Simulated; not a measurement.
# Two runs on Ca

System: Ca (Im-3m, 1 atom in the cell).
Method of run A: DFT r2SCAN, scalar-relativistic, plane waves, PAW, no spin polarisation.

The structure was built on a prototype by a generator; it need not be a known phase. Text and figures count atoms from 1; the logs count them from 0 in places.

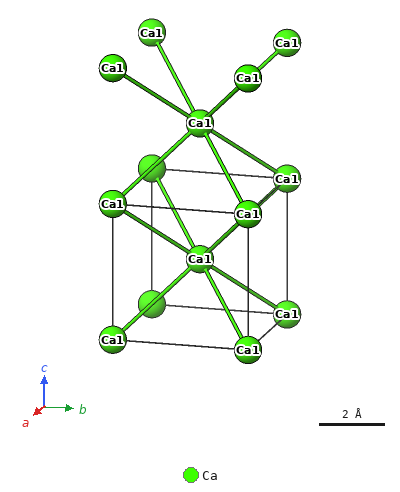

Figure 1. The input geometry (ball-and-stick view of the cell 2 times as large as that of the calculation, set on its symmetry axes, repeated 1 × 1 × 2, seen slightly off an axis; atoms are numbered from 1 in the order of the input). Near neighbours in the crystal (not all of them lie inside the picture): Ca has 8 Ca at 3.81 Å.

Input file, run A:
```yaml
crystal:
  lattice:
    - [-2.1985935953, 2.1985935953, 2.1985935953]
    - [2.1985935953, -2.1985935953, 2.1985935953]
    - [2.1985935953, 2.1985935953, -2.1985935953]
  atoms:
    - { symbol: Ca, position: [0.0, 0.0, 0.0] }
basis:
  ecutwfc: 500
  ecutrho_ratio: 4
kpoints:
  mp_grid: { grid: [14, 14, 14] }
hamiltonian:
  xc: r2scan
scf:
  occupations: { method: gaussian, width: 0.05 }
output:
  forces: true
  stress: true
  eigenvalues: true
```

Hardware: 2 threads of an Arm (aarch64) CPU, shared host.

Output, shortened to warnings, some set-up lines, iterations and results (run A):
```
Basis set: ecut = 500 eV, 1061 PW (Γ), exchange–correlation on 120×120×120 points (64 copies of the dense FFT grid, shifted against one another)
Symmetry: 48 space group operations
k-points: 104 of 2744
Initial density: superposition of atomic densities (neutral atoms: chi_scale 0, normalization atom), corrected by the library's trained network
[...]
SCF iter   1: F=—  HF=-1821.639808 eV  |F-HF|=—  |Δ(HF+E_count)|=         —  Δρ=4.71e-3  dr2=1.01e-2  dr2_τ=1.13e-3  ethr=1.77e-3  ⟨swp⟩=6.0  Hψ=7743  notcnv=0
SCF iter   2: F=—  HF=-1821.658165 eV  |F-HF|=—  |Δ(HF+E_count)|=   1.84e-2  Δρ=2.53e-3  dr2=3.70e-3  dr2_τ=6.06e-5  ethr=1.01e-4  ⟨swp⟩=3.0  Hψ=2601  notcnv=0  defer=1
SCF iter   3: F=—  HF=-1821.657605 eV  |F-HF|=—  |Δ(HF+E_count)|=   5.60e-4  Δρ=6.53e-4  dr2=3.24e-4  dr2_τ=1.71e-5  ethr=3.70e-5  ⟨swp⟩=3.0  Hψ=1842  notcnv=0  defer=1
SCF iter   4: F=—  HF=-1821.657631 eV  |F-HF|=—  |Δ(HF+E_count)|=   2.63e-5  Δρ=1.45e-4  dr2=5.67e-6  dr2_τ=1.31e-6  ethr=3.24e-6  ⟨swp⟩=2.2  Hψ=1384  notcnv=0  defer=1
SCF iter   5: F=—  HF=-1821.657636 eV  |F-HF|=—  |Δ(HF+E_count)|=   4.60e-6  Δρ=2.32e-5  dr2=1.24e-7  dr2_τ=3.96e-8  ethr=5.67e-8  ⟨swp⟩=2.2  Hψ=1460  notcnv=0  defer=1
SCF iter   6: F=-1821.657636 eV  HF=-1821.657636 eV  |F-HF|=5.84e-9  |Δ(HF+E_count)|=   4.46e-7  Δρ=4.17e-6  dr2=6.57e-9  dr2_τ=8.46e-10  ethr=1.00e-9  ⟨swp⟩=5.1  Hψ=4894  …
SCF 1 converged in 6 iterations: F = -1821.657636 eV  dr2 = 6.57e-9
SCF converged after 6 iterations
Free energy (F): -1821.657636 eV
Harris-Foulkes:  -1821.657636 eV  (|F-HF|=5.84e-9)
Internal energy: -1821.655862 eV  (E = F + TS)
E sigma→0 (E₀):  -1821.656749 eV
Entropy (-TS):   -0.001774 eV (-1.774 meV/atom)
Fermi energy:    4.972236 eV
--- Per-component energies (eV) ---
  E_band       = -184.623621
  E_kinetic    = 275.018859
  E_local      = -848.376219  (includes V_loc(G=0)·N_el)
  E_nonlocal   = 63.142904
  E_hartree    = 283.182507
  E_xc         = -134.850880
  E_vxc        = -191.188116  (∫ρ·V_xc dr)
  E_paw        = -863.675168  (= ΣΔE_a)
  E_vpaw       = -61.152044  (= ΣTr[D̂ρ^β])
  E_aug_tail   = -0.000004  (compensation charges beyond the density's cutoff)
  E_vtau       = 11.567152  (kinetic-family band-sum trace: ∫τ·v_τ [+ j·A + Jᵃ·Aᵃ] dr)
  E_ewald      = -595.877196
  E_core_change = -0.220665  (= ΣΔE_core)
  E_smearing   = -0.001774  (= −TS)
  E_closure    = -0.000000  (closes the sum)
  Σ components = -1821.657636   (vs F -1821.657636, Δ=0.00e0)
--- Forces (eV/Å), atoms counted from 1 ---
  atom   1  Ca    -0.00000000    -0.00000000    -0.00000000
  max |Σ_I F_I| component: 6.16e-33 eV/Å
--- Stress (GPa, compression-positive) ---
        0.340294       0.000000       0.000000
        0.000000       0.340294      -0.000000
        0.000000      -0.000000       0.340294
  P = ⅓ Tr σ = 0.3403 GPa (3.403 kbar)
```

The input of run B differs as follows (lines with − go, lines with + come):
```diff
-    - [-2.1985935953, 2.1985935953, 2.1985935953]
-    - [2.1985935953, -2.1985935953, 2.1985935953]
-    - [2.1985935953, 2.1985935953, -2.1985935953]
+    - [-2.2015211535, 2.2015211535, 2.2015211535]
+    - [2.2015211535, -2.2015211535, 2.2015211535]
+    - [2.2015211535, 2.2015211535, -2.2015211535]
```

Predict how the results change.

With the same functional and potentials, run B lies 0.32 meV per atom lower. The volume per atom goes from 42.51 to 42.68 Å³. The cell is scaled evenly with the atoms at fixed fractional positions, so −ΔP/Δ ln V estimates the bulk modulus midway between the two volumes: about 19 GPa. The number of SCF iterations is the same.

Output, shortened to warnings, some set-up lines, iterations and results (run B):
```
Basis set: ecut = 500 eV, 1061 PW (Γ), exchange–correlation on 120×120×120 points (64 copies of the dense FFT grid, shifted against one another)
Symmetry: 48 space group operations
k-points: 104 of 2744
Initial density: superposition of atomic densities (neutral atoms: chi_scale 0, normalization atom), corrected by the library's trained network
[...]
SCF iter   1: F=—  HF=-1821.640405 eV  |F-HF|=—  |Δ(HF+E_count)|=         —  Δρ=4.71e-3  dr2=1.02e-2  dr2_τ=1.12e-3  ethr=1.77e-3  ⟨swp⟩=6.0  Hψ=7756  notcnv=0
SCF iter   2: F=—  HF=-1821.658505 eV  |F-HF|=—  |Δ(HF+E_count)|=   1.81e-2  Δρ=2.53e-3  dr2=3.73e-3  dr2_τ=6.05e-5  ethr=1.02e-4  ⟨swp⟩=3.0  Hψ=2598  notcnv=0  defer=1
SCF iter   3: F=—  HF=-1821.657928 eV  |F-HF|=—  |Δ(HF+E_count)|=   5.76e-4  Δρ=6.54e-4  dr2=3.27e-4  dr2_τ=1.72e-5  ethr=3.73e-5  ⟨swp⟩=3.0  Hψ=1833  notcnv=0  defer=1
SCF iter   4: F=—  HF=-1821.657954 eV  |F-HF|=—  |Δ(HF+E_count)|=   2.57e-5  Δρ=1.43e-4  dr2=5.55e-6  dr2_τ=1.30e-6  ethr=3.27e-6  ⟨swp⟩=2.2  Hψ=1384  notcnv=0  defer=1
SCF iter   5: F=—  HF=-1821.657958 eV  |F-HF|=—  |Δ(HF+E_count)|=   4.22e-6  Δρ=2.31e-5  dr2=1.23e-7  dr2_τ=3.96e-8  ethr=5.55e-8  ⟨swp⟩=2.2  Hψ=1454  notcnv=0  defer=1
SCF iter   6: F=-1821.657958 eV  HF=-1821.657958 eV  |F-HF|=5.74e-9  |Δ(HF+E_count)|=   4.39e-7  Δρ=4.09e-6  dr2=6.36e-9  dr2_τ=8.19e-10  ethr=1.00e-9  ⟨swp⟩=5.1  Hψ=4905  …
SCF 1 converged in 6 iterations: F = -1821.657958 eV  dr2 = 6.36e-9
SCF converged after 6 iterations
Free energy (F): -1821.657958 eV
Harris-Foulkes:  -1821.657958 eV  (|F-HF|=5.74e-9)
Internal energy: -1821.656173 eV  (E = F + TS)
E sigma→0 (E₀):  -1821.657066 eV
Entropy (-TS):   -0.001786 eV (-1.786 meV/atom)
Fermi energy:    4.944069 eV
--- Per-component energies (eV) ---
  E_band       = -184.976635
  E_kinetic    = 274.975907
  E_local      = -849.571312  (includes V_loc(G=0)·N_el)
  E_nonlocal   = 63.136424
  E_hartree    = 283.615119
  E_xc         = -134.834190
  E_vxc        = -191.165179  (∫ρ·V_xc dr)
  E_paw        = -863.672646  (= ΣΔE_a)
  E_vpaw       = -61.149088  (= ΣTr[D̂ρ^β])
  E_aug_tail   = -0.000004  (compensation charges beyond the density's cutoff)
  E_vtau       = 11.567516  (kinetic-family band-sum trace: ∫τ·v_τ [+ j·A + Jᵃ·Aᵃ] dr)
  E_ewald      = -595.084805
  E_core_change = -0.220665  (= ΣΔE_core)
  E_smearing   = -0.001786  (= −TS)
  E_closure    = 0.000000  (closes the sum)
  Σ components = -1821.657958   (vs F -1821.657958, Δ=0.00e0)
--- Forces (eV/Å), atoms counted from 1 ---
  atom   1  Ca     0.00000000    -0.00000000     0.00000000
  max |Σ_I F_I| component: 1.54e-32 eV/Å
--- Stress (GPa, compression-positive) ---
        0.266103       0.000000      -0.000000
        0.000000       0.266103       0.000000
       -0.000000      -0.000000       0.266103
  P = ⅓ Tr σ = 0.2661 GPa (2.661 kbar)
```

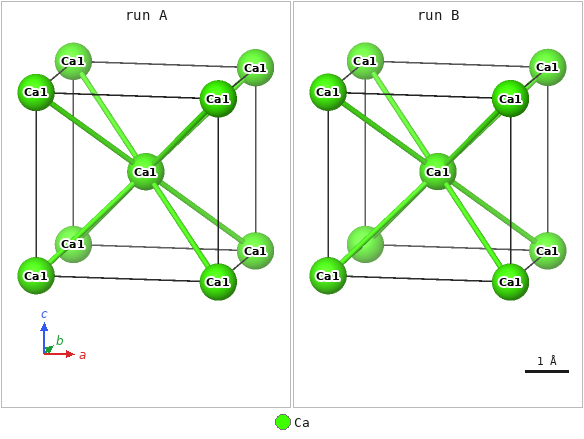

Figure 2. The two input geometries at one scale (ball-and-stick view of the cell 2 times as large as that of the calculation, set on its symmetry axes, seen slightly off an axis). No atom moves by more than 0.005 Å relative to the cell. The drawn cell changes as follows: a = b = c 4.397 → 4.403 Å (+0.1 %); the volume changes by +0.4 %. Among the contacts that change: Ca1–Ca1 3.808 → 3.813 Å.

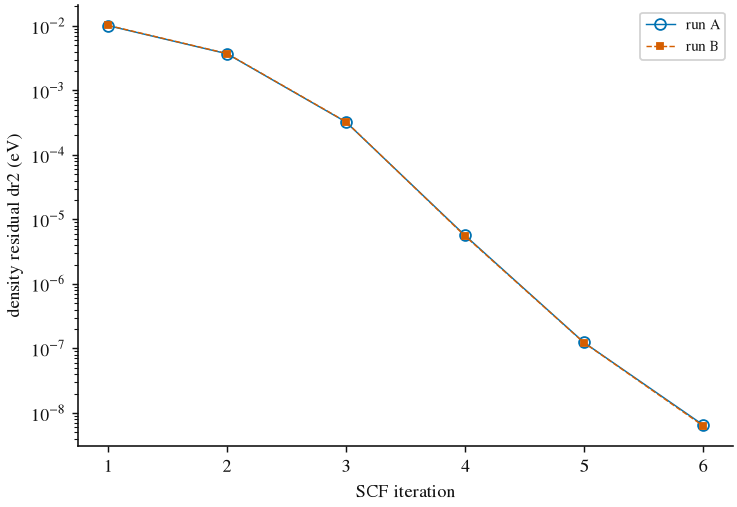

Figure 3. Convergence of the two runs: density residual dr2 against the SCF iteration. Run A takes 6 iterations in all, and run B takes 6.

The two runs side by side:

```csv
quantity,run A,run B
outcome,converged,converged
free energy per atom (eV),−1821.6576,−1821.6580
"energy per atom, smearing taken to zero (eV)",−1821.6567,−1821.6571
gap on the mesh (eV),0.00,0.00
pressure (GPa),0.34,0.27
volume per atom (Å³),42.51,42.68
largest force (eV/Å),0.000,0.000
SCF iterations,6,6
irreducible k-points,104,104
plane waves at Γ,1061,1061
wall time (shared host),2.8 s,2.8 s
```
